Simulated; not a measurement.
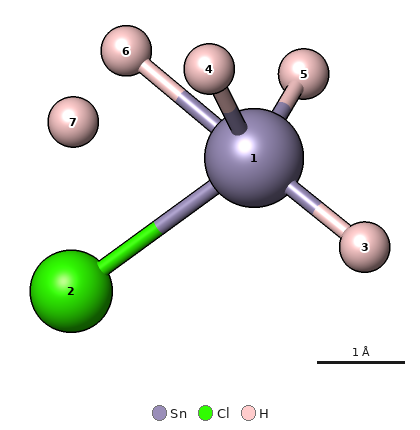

**Figure 1.** The input geometry (ball-and-stick view, seen at a tilt; atoms are numbered from 1 in the order of the input). Sticks mark near contacts. Bond lengths as drawn: Cl–Sn 2.76 Å and H–Sn 1.74 to 2.04 Å.

# Geometry relaxation of SnH₅Cl

SnH₅Cl, computed with RKS PBE0/def2-mTZVP.

The input holds or restrains some coordinates. It belongs to a series of runs on one base structure; here: pulled along the bonds that form and break, towards end A. Figures and captions count atoms from 1; the log counts them from 0 in places.

## Input file
```yaml
crystal:
  periodic: [false, false, false]
  atoms:
    - { symbol: Sn, position_ang: [0.0, 0.0, 0.0] }
    - { symbol: Cl, position_ang: [0.0, 0.0, 2.76] }
    - { symbol: H, position_ang: [1.6408, 0.0, -0.5794] }
    - { symbol: H, position_ang: [-0.8195, 1.4198, -0.5794] }
    - { symbol: H, position_ang: [-0.8195, -1.4198, -0.5794] }
    - { symbol: H, position_ang: [-1.9359, 0.0, 0.6433] }
    - { symbol: H, position_ang: [-1.6217, 0.0, 1.6527] }
basis:
  gaussian: { orbitals: def2-mTZVP }
hamiltonian:
  xc: pbe0
relax:
  f_tol: 0.15
  max_steps: 25
  restrain:
    - { distance: [0, 5], at: 2.94, k: 30.0 }
    - { distance: [6, 1], at: 2.57, k: 30.0 }
    - { distance: [0, 1], at: 2.41, k: 30.0 }
    - { distance: [6, 5], at: 0.66, k: 30.0 }
output:
  orbitals: {}
```

Hardware: 1 thread of Arm Neoverse V1, 24 GiB of memory available, shared host.

Launch command:
```bash
dft run input.yaml --threads 1 --pin off --max-ram 2048MiB --backend cpu --events-out ev --progress --plain --runs-dir out
```

## The program's output
```
The last accepted step is kept in [file] (removed where the run ends without a failure and the disk answers)
Engine: dft, aarch64-unknown-linux-gnu
Functional definition: PBE0
  parameter a = 0.25
  parameter kappa = 0.804
  parameter beta = 0.06672455060314922
  exchange = (1 - a)*pbe_x(kappa = kappa, mu = beta*pi^2/3) + a*exact_x
  correlation = pbe_c(beta = beta)
870 factors; integrals over basis functions are off by at most 7.2e-4 eV
mean field evaluation 1: about -18428.1345 eV, gradient 1.7e1 eV
mean field evaluation 2: about -18427.4069 eV, gradient 2.4e1 eV
mean field evaluation 4: about -18428.8913 eV, gradient 9.5e-1 eV
mean field evaluation 8: about -18428.9277 eV, gradient 1.5e-2 eV
mean field -18428.92775001 eV, -677.2506032369 hartree, gradient 2.9e-5 eV, S^2 0.000000; 0 other end points of the search recorded, 0 dependent functions left out
the calculation of the forces begins
reference -18428.92778476 eV, -677.2506045140 hartree; 22, 22 occupied and 51, 51 virtual orbitals, 870 factors
relax step   1: F+E_penalty+E_count = -18428.92775001 eV  Δ(F+E_penalty+E_count) = +0.000e0 eV  max|allowed force component| = 3.890e0 eV/Å  E_restraint = 21.86847011 eV  max|allowed force component, restraints' pulls added| = 2.588e1 eV/Å  Δτ_max = 0.0000 Å  (26 SCF iters, accepted)
  distance Sn 0 - H 5 = 2.0400 Å
  distance H 6 - Cl 1 = 1.9637 Å
  distance Sn 0 - Cl 1 = 2.7600 Å
  distance H 6 - H 5 = 1.0572 Å
these checks for a lower state are left out or cut short: starts, cluster_reference, orbital_swaps, neighbouring_geometries, increment
870 factors; integrals over basis functions are off by at most 1.0e-3 eV
mean field evaluation 16: about -18429.3641 eV, gradient 1.6e1 eV
mean field -18429.88208913 eV, -677.2856745528 hartree, gradient 4.9e-6 eV, S^2 0.000000; 0 other end points of the search recorded, 0 dependent functions left out
the calculation of the forces begins
reference -18429.88212367 eV, -677.2856758220 hartree; 22, 22 occupied and 51, 51 virtual orbitals, 870 factors
relax step   2: F+E_penalty+E_count = -18429.88208913 eV  Δ(F+E_penalty+E_count) = -9.543e-1 eV  max|allowed force component| = 2.579e0 eV/Å  E_restraint = 9.10581384 eV  max|allowed force component, restraints' pulls added| = 1.445e1 eV/Å  Δτ_max = 0.1949 Å  (34 SCF iters, accepted)
  distance Sn 0 - H 5 = 2.3500 Å
  distance H 6 - Cl 1 = 2.1853 Å
  distance Sn 0 - Cl 1 = 2.6945 Å
  distance H 6 - H 5 = 0.8333 Å
these checks for a lower state are left out or cut short: starts, cluster_reference, orbital_swaps, neighbouring_geometries, increment
870 factors; integrals over basis functions are off by at most 2.0e-3 eV
mean field evaluation 32: about -18430.2703 eV, gradient 1.4e-5 eV
mean field -18430.27033815 eV, -677.2999424412 hartree, gradient 1.4e-5 eV, S^2 0.000000; 0 other end points of the search recorded, 0 dependent functions left out
the calculation of the forces begins
reference -18430.27037248 eV, -677.2999437027 hartree; 22, 22 occupied and 51, 51 virtual orbitals, 870 factors
relax step   3: F+E_penalty+E_count = -18430.27033815 eV  Δ(F+E_penalty+E_count) = -3.882e-1 eV  max|allowed force component| = 3.896e0 eV/Å  E_restraint = 1.98303099 eV  max|allowed force component, restraints' pulls added| = 9.526e0 eV/Å  Δτ_max = 0.1948 Å  (28 SCF iters, accepted)
  distance Sn 0 - H 5 = 2.6379 Å
  distance H 6 - Cl 1 = 2.4279 Å
  distance Sn 0 - Cl 1 = 2.5496 Å
  distance H 6 - H 5 = 0.6954 Å
these checks for a lower state are left out or cut short: starts, cluster_reference, orbital_swaps, neighbouring_geometries, increment
870 factors; integrals over basis functions are off by at most 2.2e-3 eV
mean field -18430.82632465 eV, -677.3203745680 hartree, gradient 9.4e-6 eV, S^2 0.000000; 0 other end points of the search recorded, 0 dependent functions left out
the calculation of the forces begins
reference -18430.82635879 eV, -677.3203758227 hartree; 22, 22 occupied and 51, 51 virtual orbitals, 870 factors
relax step   4: F+E_penalty+E_count = -18430.82632465 eV  Δ(F+E_penalty+E_count) = -5.560e-1 eV  max|allowed force component| = 2.252e0 eV/Å  E_restraint = 0.16957184 eV  max|allowed force component, restraints' pulls added| = 4.337e0 eV/Å  Δτ_max = 0.1930 Å  (29 SCF iters, accepted)
  distance Sn 0 - H 5 = 2.8428 Å
  distance H 6 - Cl 1 = 2.5403 Å
  distance Sn 0 - Cl 1 = 2.4327 Å
  distance H 6 - H 5 = 0.6812 Å
these checks for a lower state are left out or cut short: starts, cluster_reference, orbital_swaps, neighbouring_geometries, increment
870 factors; integrals over basis functions are off by at most 2.1e-3 eV
mean field -18431.18073328 eV, -677.3333988451 hartree, gradient 1.4e-5 eV, S^2 0.000000; 0 other end points of the search recorded, 0 dependent functions left out
the calculation of the forces begins
reference -18431.18076765 eV, -677.3334001082 hartree; 22, 22 occupied and 51, 51 virtual orbitals, 870 factors
relax step   5: F+E_penalty+E_count = -18431.18073328 eV  Δ(F+E_penalty+E_count) = -3.544e-1 eV  max|allowed force component| = 1.679e0 eV/Å  E_restraint = 0.03932349 eV  max|allowed force component, restraints' pulls added| = 9.654e-1 eV/Å  Δτ_max = 0.1947 Å  (27 SCF iters, accepted)
  distance Sn 0 - H 5 = 2.9539 Å
  distance H 6 - Cl 1 = 2.5939 Å
  distance Sn 0 - Cl 1 = 2.3887 Å
  distance H 6 - H 5 = 0.6974 Å
these checks for a lower state are left out or cut short: starts, cluster_reference, orbital_swaps, neighbouring_geometries, increment
870 factors; integrals over basis functions are off by at most 2.0e-3 eV
mean field -18431.20491308 eV, -677.3342874364 hartree, gradient 1.6e-5 eV, S^2 0.000000; 0 other end points of the search recorded, 0 dependent functions left out
the calculation of the forces begins
reference -18431.20494749 eV, -677.3342887008 hartree; 22, 22 occupied and 51, 51 virtual orbitals, 870 factors
relax step   6: F+E_penalty+E_count = -18431.20491308 eV  Δ(F+E_penalty+E_count) = -2.418e-2 eV  max|allowed force component| = 1.162e0 eV/Å  E_restraint = 0.04372893 eV  max|allowed force component, restraints' pulls added| = 7.011e-2 eV/Å  Δτ_max = 0.0537 Å  (27 SCF iters, accepted)
  distance Sn 0 - H 5 = 2.9455 Å
  distance H 6 - Cl 1 = 2.5773 Å
  distance Sn 0 - Cl 1 = 2.3937 Å
  distance H 6 - H 5 = 0.7107 Å
870 factors; integrals over basis functions are off by at most 2.0e-3 eV
mean field evaluation 64: about -18431.2049 eV, gradient 4.6e-2 eV
```

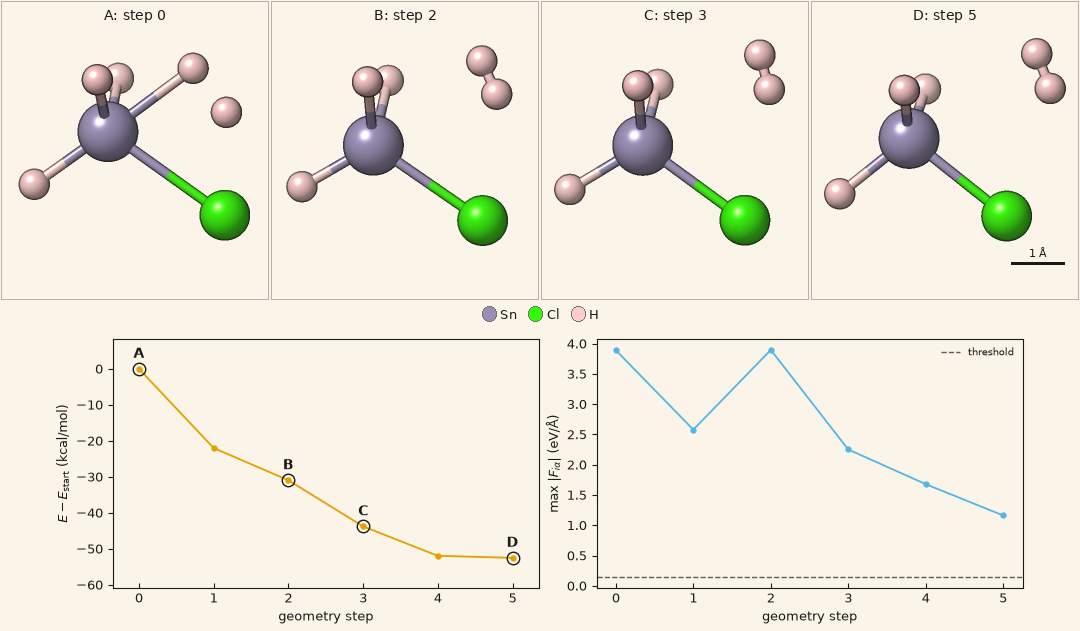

**Figure 2.** Frames of the restrained relaxation (ball-and-stick view, seen at an oblique angle) above the curves, on which the letters mark them (the first geometry is step 0 here and step 1 in the log).

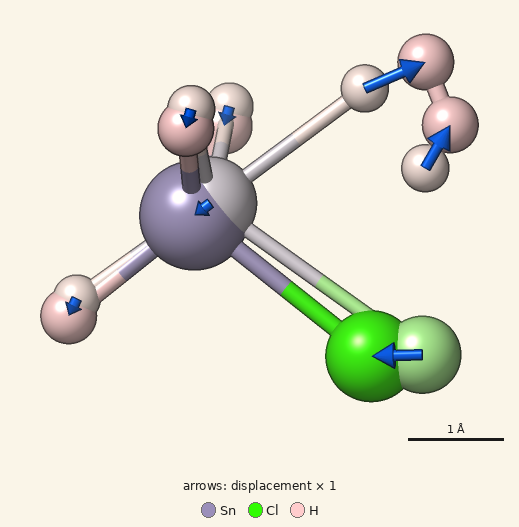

**Figure 3.** Start (faint) and end (solid) with the displacements as blue arrows, at true length (ball-and-stick view, seen at an oblique angle). The two geometries are laid on each other by the best rigid fit. The energy falls by 52.5 kcal/mol in 5 geometry steps. The largest force component goes from 3.9 to 1.2 eV/Å. The largest move after the best rigid fit is that of H6, 0.71 Å. By element the largest moves are H 0.71 Å, Cl 0.54 Å, Sn 0.21 Å. Among the contacts that change: Sn1–H6 2.040 → 2.946 Å, Sn1–Cl2 2.760 → 2.394 Å, H6–H7 1.057 → 0.711 Å, Sn1–H3 1.740 → 1.705 Å. New bonds form: H6–H7 (1.06 → 0.71 Å). Among the angles that change: Cl2–Sn1–H3 109.4° → 103.4°, H3–Sn1–H4 109.5° → 113.0°, Cl2–Sn1–H4 109.5° → 106.6°. (Atoms are counted from 1 in the order of the input.)

```
mean field -18431.20491308 eV, -677.3342874364 hartree, gradient 1.6e-5 eV, S^2 0.000000; 1 other end points of the search recorded, 0 dependent functions left out
the calculation of the forces begins
reference -18431.20494749 eV, -677.3342887008 hartree; 22, 22 occupied and 51, 51 virtual orbitals, 870 factors
Total energy: -18431.20494749 eV, -677.3342887008 hartree
Atom 0 at     0.209471    -0.000000    -0.057421 Å, force     0.214703    -0.000000     0.395253 eV/Å
Atom 1 at     0.307602     0.000000     2.334297 Å, force     0.141896     0.000000    -0.416588 eV/Å
Atom 2 at     1.849965    -0.000000    -0.520568 Å, force    -0.009575     0.000000    -0.025772 eV/Å
Atom 3 at    -0.609985     1.422699    -0.509319 Å, force     0.008001    -0.005675     0.017522 eV/Å
Atom 4 at    -0.609985    -1.422699    -0.509319 Å, force     0.008001     0.005675     0.017522 eV/Å
Atom 5 at    -2.543200     0.000000     0.990925 Å, force    -0.939097     0.000000    -1.150112 eV/Å
Atom 6 at    -2.159668    -0.000000     1.589204 Å, force     0.576070    -0.000000     1.162175 eV/Å
Dipole moment:    -0.054444     0.000000    -0.595959 e Å
```

## Trajectory as extended XYZ (Å, eV, eV/Å), 6 frames, from step=1 to step=6
```
7
Properties=species:S:1:pos:R:3:forces:R:3 step=1 energy=-18428.92775
Sn    0.0000    0.0000    0.0000    0.2557   0.0000   0.0967
Cl    0.0000    0.0000    2.7600    0.4738   0.0000  -1.6316
H     1.6408    0.0000   -0.5794   -0.0578   0.0000   0.5620
H    -0.8195    1.4198   -0.5794    0.4560  -0.1400   0.1614
H    -0.8195   -1.4198   -0.5794    0.4560   0.1400   0.1614
H    -1.9359    0.0000    0.6433   -0.1841   0.0000   3.8899
H    -1.6217    0.0000    1.6527   -1.3996   0.0000  -3.2397
7
Properties=species:S:1:pos:R:3:forces:R:3 step=2 energy=-18429.88209
Sn    0.1457    0.0000    0.0290   -2.5789   0.0000   0.6780
Cl    0.0931    0.0000    2.7229    0.6401   0.0000  -1.9759
H     1.6488    0.0000   -0.5766    1.5973   0.0000  -0.1308
H    -0.8119    1.4146   -0.5761    0.8628  -0.7340   0.5646
H    -0.8119   -1.4146   -0.5761    0.8628   0.7340   0.5646
H    -2.0847    0.0000    0.7691    0.1702   0.0000   2.1438
H    -1.7349    0.0000    1.5255   -1.5543   0.0000  -1.8444
7
Properties=species:S:1:pos:R:3:forces:R:3 step=3 energy=-18430.27034
Sn    0.2614    0.0000    0.0783   -3.8962   0.0000   0.5715
Cl    0.2181    0.0000    2.6275    0.4382   0.0000  -1.7991
H     1.7045    0.0000   -0.5879    2.1107   0.0000  -0.4514
H    -0.7861    1.3891   -0.5556    1.0917  -0.8594   0.7337
H    -0.7861   -1.3891   -0.5556    1.0917   0.8594   0.7337
H    -2.2594    0.0000    0.8554   -1.4012   0.0000  -1.6693
H    -1.9083    0.0000    1.4557    0.5650   0.0000   1.8809
7
Properties=species:S:1:pos:R:3:forces:R:3 step=4 energy=-18430.82633
Sn    0.2715    0.0000    0.0704   -2.2141   0.0000  -0.0070
Cl    0.2979    0.0000    2.5030    0.2626   0.0000  -1.0244
H     1.7730    0.0000   -0.5887    1.0927   0.0000  -0.1088
H    -0.7224    1.3565   -0.5133    0.7024  -0.4173   0.4920
H    -0.7224   -1.3565   -0.5133    0.7024   0.4173   0.4920
H    -2.4425    0.0000    0.9163   -1.9549   0.0000  -2.0956
H    -2.0109    0.0000    1.4434    1.4090   0.0000   2.2518
7
Properties=species:S:1:pos:R:3:forces:R:3 step=5 energy=-18431.18073
Sn    0.2383    0.0000   -0.0337   -0.3289   0.0000   0.2317
Cl    0.3029    0.0000    2.3541    0.2150   0.0000  -0.4032
H     1.8416    0.0000   -0.5736    0.1962   0.0000   0.0139
H    -0.6163    1.4217   -0.4802    0.1388  -0.1464   0.0670
H    -0.6163   -1.4217   -0.4802    0.1388   0.1464   0.0670
H    -2.5395    0.0000    0.9710   -1.2428   0.0000  -1.6558
H    -2.1666    0.0000    1.5604    0.8829   0.0000   1.6794
7
Properties=species:S:1:pos:R:3:forces:R:3 step=6 energy=-18431.20491
Sn    0.2095    0.0000   -0.0574    0.2147   0.0000   0.3953
Cl    0.3076    0.0000    2.3343    0.1419   0.0000  -0.4166
H     1.8500    0.0000   -0.5206   -0.0096   0.0000  -0.0258
H    -0.6100    1.4227   -0.5093    0.0080  -0.0057   0.0175
H    -0.6100   -1.4227   -0.5093    0.0080   0.0057   0.0175
H    -2.5432    0.0000    0.9909   -0.9391   0.0000  -1.1501
H    -2.1597    0.0000    1.5892    0.5761   0.0000   1.1622
```

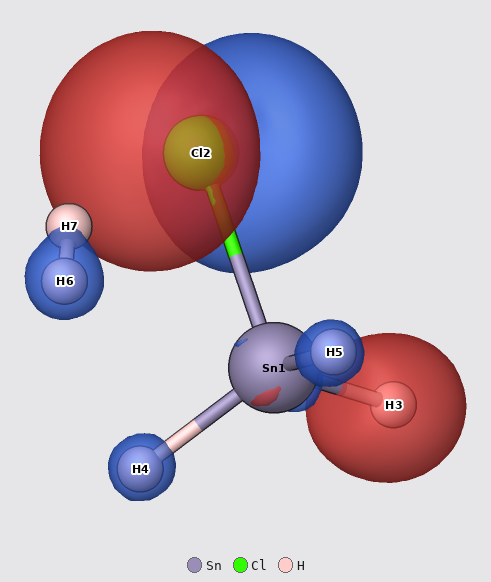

**Figure 4.** The HOMO at ±0.1 Å⁻³ᐟ² (red and blue are the two phases), seen at an oblique angle. Its energy is −8.56 eV.

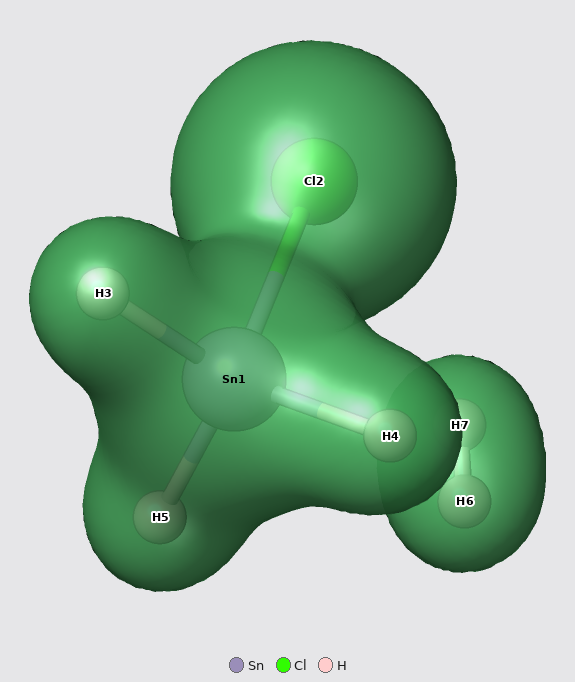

**Figure 5.** Isosurface of the total electron density at 0.2 e/Å³ (green), seen at an oblique angle. At this value the surface falls into two separate pieces. It is pinched off along the Sn···H (2.89 Å) contacts. On the grid the lowest density along these lines, outside the cores, is 0.07 e/Å³ (Sn···H, 2.89 Å), 0.52 e/Å³ (Sn–Cl, 2.39 Å), 1.8 e/Å³ (H–H, 0.71 Å) and 0.73 e/Å³ (Sn–H, 1.70 Å).

## Summary

```json
{"quantity": "outcome", "value": "converged under the restraints of the input"}
{"quantity": "total energy", "value": "−18431.2049 eV"}
{"quantity": "mean-field energy", "value": "−18431.2049 eV"}
{"quantity": "largest force (length of the vector) at the end, held atoms and coordinates included", "value": "1.485 eV/Å"}
{"quantity": "wall time", "value": "21 s"}
{"quantity": "peak memory", "value": "0.14 GiB"}
```
